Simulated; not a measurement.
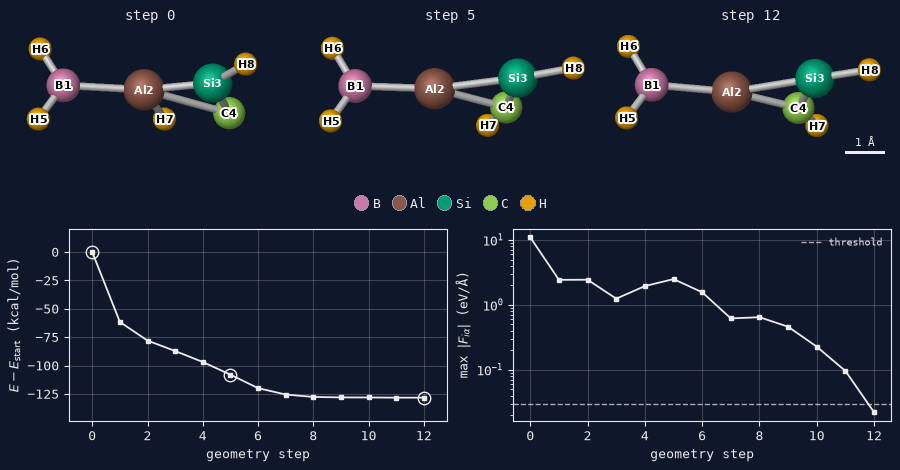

Frames of a relaxation of CH4AlBSi, marked on the history of the run. The picture is a ball-and-stick view, seen from a free direction.



All numbers below come from an electronic-structure code, RKS PBE-D4/def2-SVP.

The input:
```yaml
crystal:
  periodic: [false, false, false]
  atoms:
    - {symbol: B, position_ang: [-0.645839, 1.926182, -0.075391]}
    - {symbol: Al, position_ang: [-0.007591, -0.068850, 0.071145]}
    - {symbol: Si, position_ang: [0.286454, -1.755234, 0.747007]}
    - {symbol: C, position_ang: [1.107928, -2.187261, -0.755499]}
    - {symbol: H, position_ang: [-1.722169, 2.208010, -0.514069]}
    - {symbol: H, position_ang: [0.052063, 2.833104, 0.272141]}
    - {symbol: H, position_ang: [0.819084, -0.593949, -1.369132]}
    - {symbol: H, position_ang: [0.054717, -2.552453, 1.899022]}
basis:
  gaussian: {orbitals: def2-SVP}
hamiltonian: {xc: pbe, dispersion: d4}
relax: {f_tol: 0.03, max_steps: 250}
```

Run as
```bash
dft run in.yaml --threads 2 --pin off --events-out ev --progress --plain --max-ram 4352MiB
```

Question: Describe the path.

Answer: The energy falls by 128.3 kcal/mol in 12 geometry steps. The largest force component goes from 11 to 0.022 eV/Å. The largest move after the best rigid fit is that of H7, 1.40 Å. By element the largest moves are H 1.40 Å, C 0.84 Å, Al 0.35 Å, B 0.30 Å, Si 0.28 Å. Among the contacts that change: Al2–H7 1.742 → 2.865 Å, C4–H7 1.732 → 1.103 Å, Al2–C4 2.533 → 1.918 Å, Al2–Si3 1.840 → 2.325 Å. New bonds form, among them: C4–H7 (1.73 → 1.10 Å). Bonds break, among them: Al2–H7 (1.74 → 2.86 Å). Bond angles that change, for instance: Al2–Si3–H8 141.8° → 179.6°, Al2–Si3–C4 89.2° → 53.8°, B1–Al2–Si3 160.9° → 149.2°. From step 0 to 5: H8 moves most (0.74 Å), energy −108.0 kcal/mol. From step 5 to 12: H7 moves most (0.75 Å), energy −20.2 kcal/mol.

Cost: the run behind this (8 atoms in its input) took 22 s of wall time on 2 threads of Arm Neoverse V1. The host was shared, so the time is rough. The program was a development build.
